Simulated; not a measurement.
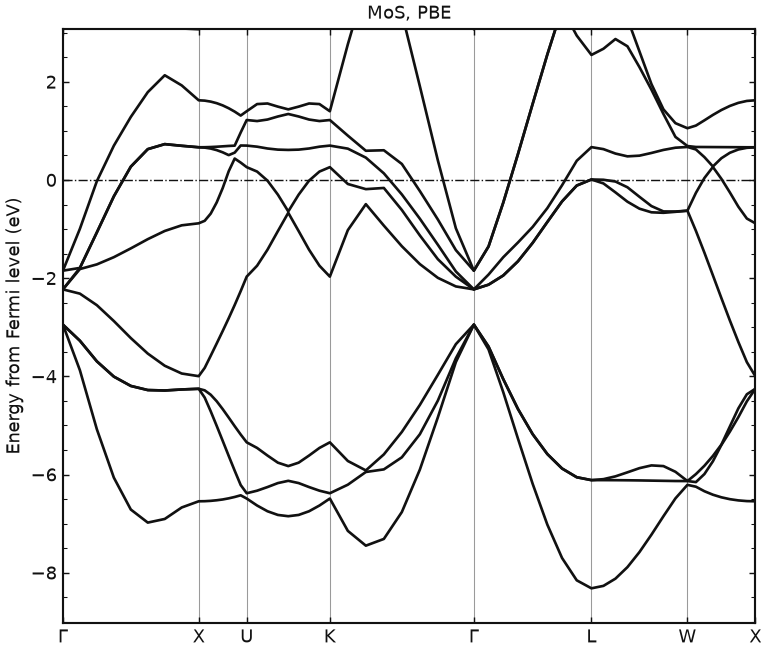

Band structure. Energies are counted from the Fermi level. The path runs straight from each named point to the next.

System: MoS, space group Fm-3m, 2 atoms in the cell, a structure borrowed from another compound; a = 3.56 Å, b = 3.56 Å, c = 3.56 Å, α = 60.00°, β = 60.00°, γ = 60.00°.

DFT with PBE, PAW plane waves, no spin polarisation, 12×12×12 k mesh, 420 eV cutoff.

### Is there a gap at the Fermi level?

A metal: bands cross the Fermi level along this path.

### Which levels at W lie nearest to the Fermi level?

At W the nearest levels lie 0.62 eV below and 0.67 eV above the Fermi level.

The structure was built from a prototype or by substitution, so it need not be a known phase. The cell is at −7 GPa in this functional.

The run behind this (2 atoms in its input) took 6.7 s on one thread (processor not recorded). The program was a development build.
